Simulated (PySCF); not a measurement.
# SN with other numerical set-ups

Which parts of the numerical set-up matter for SN? Each run edits the base script.

Program: PySCF 2.14.0. Level of theory: each script names its method and basis. These are calculated values, not measurements.

4 further runs of the same task are left out: 4 that didn't finish.

## (1) Starting geometry

SN: 2 atoms, charge 0, spin multiplicity 2.

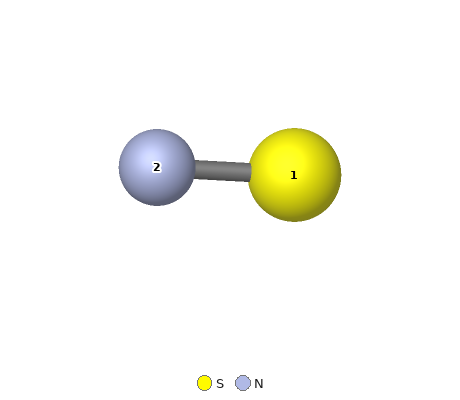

Start geometry, drawn with sulfur yellow, nitrogen light blue; atoms are numbered from 1 in the order of the file.

## (2) Base script

input.py reads:

```python
from pyscf import gto, scf, cc

mol = gto.M(
    atom='S 0 0 0; N 0 0 1.476',
    basis='pcseg-1',
    charge=0,
    spin=1,
    verbose=4,
)
mf = scf.UHF(mol)
mf = mf.newton()
mf.kernel()
mycc = cc.CCSD(mf)
mycc.kernel()
e = mycc.ipccsd(nroots=5)[0]
print('roots (eV) =', (e*27.211386).round(3))
mf.dip_moment()
print('orbital energies (hartree):', [e[max(0, n-3):n+3].round(4) for e, n in zip(mf.mo_energy, mol.nelec)])
```

The run is started by

```sh
$ OMP_NUM_THREADS=1 python input.py
```

Its log is not repeated here.

Base result: E(SCF) = -451.865256 Eh, 4 macro-iterations, E(CCSD) − E(SCF) = -0.28849 Eh, ⟨S²⟩ = 1.095, μ = 1.67 D, ionisation roots 8.336, 12.836, 12.840, 13.534, 13.800 eV.

⟨S²⟩ = 1.09 against 0.75 for a pure state: the determinant is spin-contaminated. The bond length is a typed value, not an optimised one.

## (3) Density fitting auto

Edit 1 changes density fitting: none → auto.

input.py: that of step 2 with these lines changed.

```diff
@@ -10,2 +10,3 @@
 mf = scf.UHF(mol)
+mf = mf.density_fit()
 mf = mf.newton()
```

The run is started by

```sh
$ OMP_NUM_THREADS=1 python input.py
```

Output:

```text
PySCF version 2.14.0

[INPUT] verbose = 4
[INPUT] num. atoms = 2
[INPUT] num. electrons = 23
[INPUT] charge = 0
[INPUT] spin (= nelec alpha-beta = 2S) = 1
[INPUT] symmetry False subgroup None
[INPUT] Mole.unit = angstrom
[INPUT] Symbol           X                Y                Z      unit          X                Y                Z       unit  Magmom
[INPUT]  1 S      0.000000000000   0.000000000000   0.000000000000 AA    0.000000000000   0.000000000000   0.000000000000 Bohr   0.0
[INPUT]  2 N      0.000000000000   0.000000000000   1.476000000000 AA    0.000000000000   0.000000000000   2.789235759858 Bohr   0.0

nuclear repulsion = 40.1543683082927
number of shells = 6
number of NR pGTOs = 69
number of NR cGTOs = 32
basis = pcseg-1
ecp = {}

******** <class 'pyscf.soscf.newton_ah.SecondOrderDFUHF'> ********
method = SecondOrderDFUHF
initial guess = minao
damping factor = 0
level_shift factor = 0
DIIS = <class 'pyscf.scf.diis.CDIIS'>
diis_start_cycle = 1
diis_space = 8
diis_damp = 0
SCF conv_tol = 1e-09
SCF conv_tol_grad = None
SCF max_cycles = 50
direct_scf = False
number electrons alpha = 12  beta = 11
******** <class 'pyscf.df.df_jk.DFUHF'> Newton solver flags ********
SCF tol = 1e-09
conv_tol_grad = None
max. SCF cycles = 50
direct_scf = False
max_cycle_inner = 12
max_stepsize = 0.05
ah_start_tol = 1e+09
ah_level_shift = 0
ah_conv_tol = 1e-12
ah_lindep = 1e-14
ah_start_cycle = 1
ah_max_cycle = 40
ah_grad_trust_region = 2.5
kf_interval = 4
kf_trust_region = 5
canonicalization = True
Set conv_tol_grad to 3.16228e-05
******** <class 'pyscf.df.df.DF'> ********
auxbasis = None
ETB for S: l = 0, exps = 0.25833 * 2^n , n = 0..15
ETB for S: l = 1, exps = 0.22752193749175045 * 2^n , n = 0..13
ETB for S: l = 2, exps = 0.200388 * 2^n , n = 0..12
ETB for S: l = 3, exps = 0.4694963258642181 * 2^n , n = 0..6
ETB for S: l = 4, exps = 1.1 * 2^n , n = 0..0
ETB for N: l = 0, exps = 0.418572 * 2^n , n = 0..13
ETB for N: l = 1, exps = 0.40501546841571373 * 2^n , n = 0..9
ETB for N: l = 2, exps = 0.391898 * 2^n , n = 0..7
ETB for N: l = 3, exps = 0.8398907071756421 * 2^n , n = 0..3
ETB for N: l = 4, exps = 1.8 * 2^n , n = 0..0

WARN: Even tempered Gaussians are generated as DF auxbasis for  S N

[... the frontier-level lines of each cycle are left out ...]

Initial guess E= -451.827525351791  |g|= 0.199077
macro= 0  E= -451.863037335364  delta_E= -0.035512  |g|= 0.0270873  4 KF 18 JK
macro= 1  E= -451.864837172284  delta_E= -0.00179984  |g|= 0.0110161  4 KF 22 JK
macro= 2  E= -451.865240490896  delta_E= -0.000403319  |g|= 0.000950557  3 KF 9 JK
macro= 3  E= -451.865240856797  delta_E= -3.659e-07  |g|= 3.74718e-05  2 KF 8 JK
macro= 4  E= -451.865240856797  delta_E= -2.27374e-13  |g|= 5.71869e-06  1 KF 2 JK
Canonicalize SCF orbitals
macro X = 5  E=-451.865240856797  |g|= 5.71869e-06  total 15 KF 65 JK
converged SCF energy = -451.865240856797  <S^2> = 1.0946044  2S+1 = 2.3191415

******** <class 'pyscf.cc.dfuccsd.UCCSD'> ********
CC2 = 0
CCSD nocc = (np.int64(12), np.int64(11)), nmo = (32, 32)
max_cycle = 50
direct = 0
conv_tol = 1e-07
conv_tol_normt = 1e-06
diis_space = 6
diis_start_cycle = 0
diis_start_energy_diff = 1e+09
Init t2, MP2 energy = -0.249842196885153
Init E_corr(UCCSD) = -0.249842196894279
cycle = 1  E_corr(UCCSD) = -0.260292275379987  dE = -0.0104500785  norm(t1,t2) = 0.111965
cycle = 2  E_corr(UCCSD) = -0.272739047687475  dE = -0.0124467723  norm(t1,t2) = 0.0550015
cycle = 3  E_corr(UCCSD) = -0.277118725494608  dE = -0.00437967781  norm(t1,t2) = 0.0466011
cycle = 4  E_corr(UCCSD) = -0.2888935220578  dE = -0.0117747966  norm(t1,t2) = 0.0316895
cycle = 5  E_corr(UCCSD) = -0.287702018992346  dE = 0.00119150307  norm(t1,t2) = 0.0101644
cycle = 6  E_corr(UCCSD) = -0.288493348633351  dE = -0.000791329641  norm(t1,t2) = 0.00306371
cycle = 7  E_corr(UCCSD) = -0.288508947585468  dE = -1.55989521e-05  norm(t1,t2) = 0.00149968
cycle = 8  E_corr(UCCSD) = -0.288475580504693  dE = 3.33670808e-05  norm(t1,t2) = 0.00064529
cycle = 9  E_corr(UCCSD) = -0.288500553744143  dE = -2.49732395e-05  norm(t1,t2) = 0.000333476
cycle = 10  E_corr(UCCSD) = -0.288489147543406  dE = 1.14062007e-05  norm(t1,t2) = 0.000118041
cycle = 11  E_corr(UCCSD) = -0.288488084411855  dE = 1.06313155e-06  norm(t1,t2) = 4.58488e-05
cycle = 12  E_corr(UCCSD) = -0.288486662800053  dE = 1.4216118e-06  norm(t1,t2) = 1.63948e-05
cycle = 13  E_corr(UCCSD) = -0.288487558856008  dE = -8.96055954e-07  norm(t1,t2) = 5.41981e-06
cycle = 14  E_corr(UCCSD) = -0.288487785372385  dE = -2.26516377e-07  norm(t1,t2) = 1.5979e-06
cycle = 15  E_corr(UCCSD) = -0.28848779983289  dE = -1.44605058e-08  norm(t1,t2) = 5.49523e-07
UCCSD converged
E(UCCSD) = -452.1537286566298  E_corr = -0.2884877998328905

******** <class 'pyscf.cc.eom_uccsd.EOMIP'> ********
max_space = 20
max_cycle = 50
conv_tol = 1e-07
partition = None
EOM-CCSD root 0 E = 0.3063611383576665  qpwt = 0.926327  conv = True
EOM-CCSD root 1 E = 0.4717292943141016  qpwt = 0.933535  conv = True
EOM-CCSD root 2 E = 0.4718756971175993  qpwt = 0.917145  conv = True
EOM-CCSD root 3 E = 0.4973857152680396  qpwt = 0.761792  conv = True
EOM-CCSD root 4 E = 0.5071446602822887  qpwt = 0.93863  conv = True
roots (eV) = [ 8.337 12.836 12.84  13.535 13.8  ]
Dipole moment(X, Y, Z, Debye):  0.00000,  0.00000, -1.67417
orbital energies (hartree): [array([-0.5716, -0.5553, -0.3557,  0.0122,  0.1821,  0.4072]), array([-0.5253, -0.5084, -0.4623,  0.085 ,  0.1061,  0.1861])]
```

Wall time 7.5 s (1 thread of Intel Xeon Platinum 8175M at 2.50GHz, shared host).

Outcome: E(SCF) = -451.865241 Eh (+0.0004 eV from the base), 5 macro-iterations, E(CCSD) − E(SCF) = -0.28849 Eh, ⟨S²⟩ = 1.095, μ = 1.67 D, ionisation roots 8.337, 12.836, 12.840, 13.535, 13.800 eV.

## (4) X2c-svpall (X2C on)

Edit 2 changes basis set: pcseg-1 → x2c-svpall; spin-free X2C: off → on.

input.py: that of step 2 with these lines changed.

```diff
@@ -4,3 +4,3 @@
     atom='S 0 0 0; N 0 0 1.476',
-    basis='pcseg-1',
+    basis='x2c-svpall',
     charge=0,
@@ -10,2 +10,3 @@
 mf = scf.UHF(mol)
+mf = mf.sfx2c1e()
 mf = mf.newton()
```

The run is started by

```sh
$ OMP_NUM_THREADS=1 python input.py
```

Output:

```text
PySCF version 2.14.0

[INPUT] verbose = 4
[INPUT] num. atoms = 2
[INPUT] num. electrons = 23
[INPUT] charge = 0
[INPUT] spin (= nelec alpha-beta = 2S) = 1
[INPUT] symmetry False subgroup None
[INPUT] Mole.unit = angstrom
[INPUT] Symbol           X                Y                Z      unit          X                Y                Z       unit  Magmom
[INPUT]  1 S      0.000000000000   0.000000000000   0.000000000000 AA    0.000000000000   0.000000000000   0.000000000000 Bohr   0.0
[INPUT]  2 N      0.000000000000   0.000000000000   1.476000000000 AA    0.000000000000   0.000000000000   2.789235759858 Bohr   0.0

nuclear repulsion = 40.1543683082927
number of shells = 6
number of NR pGTOs = 60
number of NR cGTOs = 32
basis = x2c-svpall
ecp = {}

******** <class 'pyscf.soscf.newton_ah.SecondOrdersfX2C1eUHF'> ********
method = SecondOrdersfX2C1eUHF
initial guess = minao
damping factor = 0
level_shift factor = 0
DIIS = <class 'pyscf.scf.diis.CDIIS'>
diis_start_cycle = 1
diis_space = 8
diis_damp = 0
SCF conv_tol = 1e-09
SCF conv_tol_grad = None
SCF max_cycles = 50
direct_scf = True
direct_scf_tol = 1e-13
number electrons alpha = 12  beta = 11

******** <class 'pyscf.x2c.sfx2c1e.SpinFreeX2CHelper'> ********
approx = 1e
xuncontract = 1
******** <class 'pyscf.x2c.sfx2c1e.sfX2C1eUHF'> Newton solver flags ********
SCF tol = 1e-09
conv_tol_grad = None
max. SCF cycles = 50
direct_scf = True
direct_scf_tol = 1e-13
max_cycle_inner = 12
max_stepsize = 0.05
ah_start_tol = 1e+09
ah_level_shift = 0
ah_conv_tol = 1e-12
ah_lindep = 1e-14
ah_start_cycle = 1
ah_max_cycle = 40
ah_grad_trust_region = 2.5
kf_interval = 4
kf_trust_region = 5
canonicalization = True
Set conv_tol_grad to 3.16228e-05

[... the frontier-level lines of each cycle are left out ...]

Initial guess E= -452.8001280192  |g|= 0.184688
macro= 0  E= -452.822355947282  delta_E= -0.0222279  |g|= 0.0254194  4 KF 21 JK
macro= 1  E= -452.83412495067  delta_E= -0.011769  |g|= 0.0111627  3 KF 9 JK
macro= 2  E= -452.834243356495  delta_E= -0.000118406  |g|= 9.41105e-05  3 KF 12 JK
macro= 3  E= -452.834243356497  delta_E= -1.98952e-12  |g|= 9.41909e-06  1 KF 2 JK
Canonicalize SCF orbitals
macro X = 4  E=-452.834243356497  |g|= 9.41909e-06  total 12 KF 49 JK
converged SCF energy = -452.834243356497  <S^2> = 1.1181692  2S+1 = 2.3393753

******** <class 'pyscf.cc.uccsd.UCCSD'> ********
CC2 = 0
CCSD nocc = (np.int64(12), np.int64(11)), nmo = (32, 32)
max_cycle = 50
direct = 0
conv_tol = 1e-07
conv_tol_normt = 1e-06
diis_space = 6
diis_start_cycle = 0
diis_start_energy_diff = 1e+09
Init t2, MP2 energy = -0.252002400136723
Init E_corr(UCCSD) = -0.25200240023915
cycle = 1  E_corr(UCCSD) = -0.263293875774125  dE = -0.0112914755  norm(t1,t2) = 0.111104
cycle = 2  E_corr(UCCSD) = -0.275630071338034  dE = -0.0123361956  norm(t1,t2) = 0.05559
cycle = 3  E_corr(UCCSD) = -0.280538013132146  dE = -0.00490794179  norm(t1,t2) = 0.0473879
cycle = 4  E_corr(UCCSD) = -0.292667787754392  dE = -0.0121297746  norm(t1,t2) = 0.0319038
cycle = 5  E_corr(UCCSD) = -0.291457114551626  dE = 0.0012106732  norm(t1,t2) = 0.0105718
cycle = 6  E_corr(UCCSD) = -0.292337185311649  dE = -0.00088007076  norm(t1,t2) = 0.00319894
cycle = 7  E_corr(UCCSD) = -0.292351402454042  dE = -1.42171424e-05  norm(t1,t2) = 0.00159725
cycle = 8  E_corr(UCCSD) = -0.292307869259372  dE = 4.35331947e-05  norm(t1,t2) = 0.000701072
cycle = 9  E_corr(UCCSD) = -0.292338251730309  dE = -3.03824709e-05  norm(t1,t2) = 0.000366398
cycle = 10  E_corr(UCCSD) = -0.292325063658405  dE = 1.31880719e-05  norm(t1,t2) = 0.000129927
cycle = 11  E_corr(UCCSD) = -0.292323787129627  dE = 1.27652878e-06  norm(t1,t2) = 5.11643e-05
cycle = 12  E_corr(UCCSD) = -0.292322270207082  dE = 1.51692255e-06  norm(t1,t2) = 1.81851e-05
cycle = 13  E_corr(UCCSD) = -0.292323076028479  dE = -8.05821397e-07  norm(t1,t2) = 6.09995e-06
cycle = 14  E_corr(UCCSD) = -0.292323414084757  dE = -3.38056278e-07  norm(t1,t2) = 1.92096e-06
cycle = 15  E_corr(UCCSD) = -0.29232344511228  dE = -3.10275233e-08  norm(t1,t2) = 7.61989e-07
UCCSD converged
E(UCCSD) = -453.1265668016093  E_corr = -0.29232344511228

******** <class 'pyscf.cc.eom_uccsd.EOMIP'> ********
max_space = 20
max_cycle = 50
conv_tol = 1e-07
partition = None
EOM-CCSD root 0 E = 0.3075952748411251  qpwt = 0.929057  conv = True
EOM-CCSD root 1 E = 0.4655147238356197  qpwt = 0.919321  conv = True
EOM-CCSD root 2 E = 0.4717695442728188  qpwt = 0.940999  conv = True
EOM-CCSD root 3 E = 0.4967849434324597  qpwt = 0.763233  conv = True
EOM-CCSD root 4 E = 0.5074222990051219  qpwt = 0.945955  conv = True
roots (eV) = [ 8.37  12.667 12.838 13.518 13.808]
Dipole moment(X, Y, Z, Debye):  0.00000,  0.00000, -1.67835
orbital energies (hartree): [array([-0.5657, -0.5563, -0.354 ,  0.0263,  0.2612,  0.5041]), array([-0.5169, -0.5045, -0.4575,  0.0991,  0.1215,  0.2656])]
```

Wall time 5.2 s (1 thread of Intel Xeon Platinum 8175M at 2.50GHz, shared host); peak memory 0.16 GiB.

Result: E(SCF) = -452.834243 Eh, 4 macro-iterations, E(CCSD) − E(SCF) = -0.29232 Eh, ⟨S²⟩ = 1.118, μ = 1.68 D, ionisation roots 8.370, 12.667, 12.838, 13.518, 13.808 eV.

⟨S²⟩ = 1.12 against 0.75 for a pure state: the determinant is spin-contaminated.

## (5) Crenbl (core potential on)

Edit 3 changes basis set: pcseg-1 → crenbl; core potential: off → on. The core potential changes with it: totals don't compare.

input.py: that of step 2 with these lines changed.

```diff
@@ -4,3 +4,4 @@
     atom='S 0 0 0; N 0 0 1.476',
-    basis='pcseg-1',
+    basis='crenbl',
+    ecp={'S': 'crenbl', 'N': 'crenbl'},
     charge=0,
```

The run is started by

```sh
$ OMP_NUM_THREADS=1 python input.py
```

Output:

```text
PySCF version 2.14.0

[INPUT] verbose = 4
[INPUT] num. atoms = 2
[INPUT] num. electrons = 11
[INPUT] charge = 0
[INPUT] spin (= nelec alpha-beta = 2S) = 1
[INPUT] symmetry False subgroup None
[INPUT] Mole.unit = angstrom
[INPUT] Symbol           X                Y                Z      unit          X                Y                Z       unit  Magmom
[INPUT]  1 S      0.000000000000   0.000000000000   0.000000000000 AA    0.000000000000   0.000000000000   0.000000000000 Bohr   0.0
[INPUT]  2 N      0.000000000000   0.000000000000   1.476000000000 AA    0.000000000000   0.000000000000   2.789235759858 Bohr   0.0

nuclear repulsion = 10.7556343682927
number of shells = 16
number of NR pGTOs = 32
number of NR cGTOs = 32
basis = crenbl
ecp = {'S': 'crenbl', 'N': 'crenbl'}

******** <class 'pyscf.soscf.newton_ah.SecondOrderUHF'> ********
method = SecondOrderUHF
initial guess = minao
damping factor = 0
level_shift factor = 0
DIIS = <class 'pyscf.scf.diis.CDIIS'>
diis_start_cycle = 1
diis_space = 8
diis_damp = 0
SCF conv_tol = 1e-09
SCF conv_tol_grad = None
SCF max_cycles = 50
direct_scf = True
direct_scf_tol = 1e-13
number electrons alpha = 6  beta = 5
******** <class 'pyscf.scf.uhf.UHF'> Newton solver flags ********
SCF tol = 1e-09
conv_tol_grad = None
max. SCF cycles = 50
direct_scf = True
direct_scf_tol = 1e-13
max_cycle_inner = 12
max_stepsize = 0.05
ah_start_tol = 1e+09
ah_level_shift = 0
ah_conv_tol = 1e-12
ah_lindep = 1e-14
ah_start_cycle = 1
ah_max_cycle = 40
ah_grad_trust_region = 2.5
kf_interval = 4
kf_trust_region = 5
canonicalization = True
Set conv_tol_grad to 3.16228e-05

[... the frontier-level lines of each cycle are left out ...]

Initial guess E= -19.4653616824821  |g|= 0.377646
macro= 0  E= -19.5061462557032  delta_E= -0.0407846  |g|= 0.101732  4 KF 21 JK
macro= 1  E= -19.5142790134922  delta_E= -0.00813276  |g|= 0.0101004  3 KF 9 JK
macro= 2  E= -19.514312041328  delta_E= -3.30278e-05  |g|= 0.000311586  2 KF 10 JK
macro= 3  E= -19.5143120413281  delta_E= -9.9476e-14  |g|= 1.10825e-05  1 KF 2 JK
Canonicalize SCF orbitals
macro X = 4  E=-19.5143120413281  |g|= 1.10825e-05  total 11 KF 47 JK
converged SCF energy = -19.5143120413281  <S^2> = 1.1524799  2S+1 = 2.3685268

******** <class 'pyscf.cc.uccsd.UCCSD'> ********
CC2 = 0
CCSD nocc = (np.int64(6), np.int64(5)), nmo = (32, 32)
max_cycle = 50
direct = 0
conv_tol = 1e-07
conv_tol_normt = 1e-06
diis_space = 6
diis_start_cycle = 0
diis_start_energy_diff = 1e+09
Init t2, MP2 energy = -0.135131398402235
Init E_corr(UCCSD) = -0.135131398465287
cycle = 1  E_corr(UCCSD) = -0.141321122376496  dE = -0.00618972391  norm(t1,t2) = 0.113962
cycle = 2  E_corr(UCCSD) = -0.152356031674247  dE = -0.0110349093  norm(t1,t2) = 0.0666714
cycle = 3  E_corr(UCCSD) = -0.162519807695497  dE = -0.010163776  norm(t1,t2) = 0.0552121
cycle = 4  E_corr(UCCSD) = -0.174720340334931  dE = -0.0122005326  norm(t1,t2) = 0.0295632
cycle = 5  E_corr(UCCSD) = -0.172598505491594  dE = 0.00212183484  norm(t1,t2) = 0.00987252
cycle = 6  E_corr(UCCSD) = -0.173777791028622  dE = -0.00117928554  norm(t1,t2) = 0.00442091
cycle = 7  E_corr(UCCSD) = -0.173905404565902  dE = -0.000127613537  norm(t1,t2) = 0.00276409
cycle = 8  E_corr(UCCSD) = -0.173865962394355  dE = 3.94421715e-05  norm(t1,t2) = 0.0013033
cycle = 9  E_corr(UCCSD) = -0.17391894673224  dE = -5.29843379e-05  norm(t1,t2) = 0.000584651
cycle = 10  E_corr(UCCSD) = -0.173915922211049  dE = 3.02452119e-06  norm(t1,t2) = 0.000186229
cycle = 11  E_corr(UCCSD) = -0.173909940934208  dE = 5.98127684e-06  norm(t1,t2) = 7.82781e-05
cycle = 12  E_corr(UCCSD) = -0.173904520925951  dE = 5.42000826e-06  norm(t1,t2) = 3.1776e-05
cycle = 13  E_corr(UCCSD) = -0.1739051695966  dE = -6.48670649e-07  norm(t1,t2) = 1.21968e-05
cycle = 14  E_corr(UCCSD) = -0.173905550909517  dE = -3.81312917e-07  norm(t1,t2) = 5.25075e-06
cycle = 15  E_corr(UCCSD) = -0.173905835928705  dE = -2.85019187e-07  norm(t1,t2) = 2.61827e-06
cycle = 16  E_corr(UCCSD) = -0.173905759377403  dE = 7.65513012e-08  norm(t1,t2) = 1.20789e-06
cycle = 17  E_corr(UCCSD) = -0.173905713881082  dE = 4.54963215e-08  norm(t1,t2) = 7.34765e-07
UCCSD converged
E(UCCSD) = -19.68821775520915  E_corr = -0.1739057138810819

******** <class 'pyscf.cc.eom_uccsd.EOMIP'> ********
max_space = 20
max_cycle = 50
conv_tol = 1e-07
partition = None
EOM-CCSD root 0 E = 0.3010489837126522  qpwt = 0.918685  conv = True
EOM-CCSD root 1 E = 0.4513159772746493  qpwt = 0.915139  conv = True
EOM-CCSD root 2 E = 0.4726842619973026  qpwt = 0.878238  conv = True
EOM-CCSD root 3 E = 0.4832595024201233  qpwt = 0.838218  conv = True
EOM-CCSD root 4 E = 0.4906918317352633  qpwt = 0.672594  conv = True
roots (eV) = [ 8.192 12.281 12.862 13.15  13.352]
Dipole moment(X, Y, Z, Debye):  0.00000,  0.00000, -1.52040
orbital energies (hartree): [array([-0.5732, -0.5616, -0.3614,  0.004 ,  0.2366,  0.4795]), array([-0.5173, -0.5062, -0.473 ,  0.0976,  0.1162,  0.2497])]
```

Wall time 3.8 s (1 thread of Intel Xeon Platinum 8175M at 2.50GHz, shared host).

Result: E(SCF) = -19.514312 Eh, 4 macro-iterations, E(CCSD) − E(SCF) = -0.17391 Eh, ⟨S²⟩ = 1.152, μ = 1.52 D, ionisation roots 8.192, 12.281, 12.862, 13.150, 13.352 eV.

⟨S²⟩ = 1.15 against 0.75 for a pure state: the determinant is spin-contaminated.

## (6) Comparison

| run | E(SCF) (hartree) | from base (eV) | cycles | gap, α spin (eV) | SCF dipole (D) | functions | after the SCF |
| --- | --- | --- | --- | --- | --- | --- | --- |
| base | -451.865256 | 0 | 4 macro | 10.01 | 1.67 | 32 | CCSD correlation -7.850 eV, first root 8.34 eV |
| density fitting auto | -451.865241 | +0.0004 | 5 macro | 10.01 | 1.67 | 32 | CCSD correlation -7.850 eV, first root 8.34 eV |
| x2c-svpall (X2C on) | -452.834243 | not comparable | 4 macro | 10.35 | 1.68 | 32 | CCSD correlation -7.955 eV, first root 8.37 eV |
| crenbl (core potential on) | -19.514312 | not comparable | 4 macro | 9.94 | 1.52 | 32 | CCSD correlation -4.732 eV, first root 8.19 eV |

Wall time on 1 thread of Intel Xeon Platinum 8175M at 2.50GHz, shared host, start-up included: base 4.7 s; density fitting auto 7.5 s; x2c-svpall (X2C on) 5.2 s; crenbl (core potential on) 3.8 s.

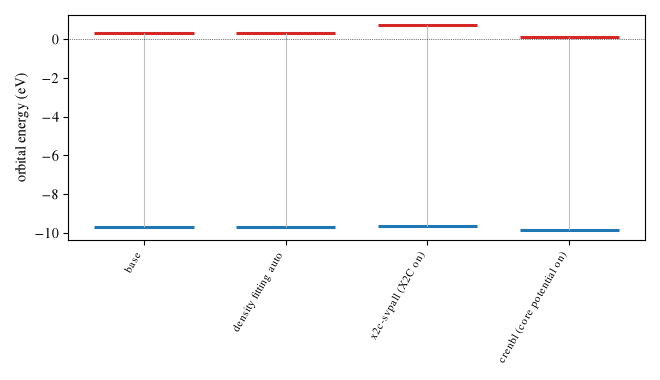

Frontier levels by run: filled blue, empty red. Open-shell runs show the α spin alone.

Total energies from different bases, Hamiltonians or methods carry different errors, so properties are taken as differences within one set-up.
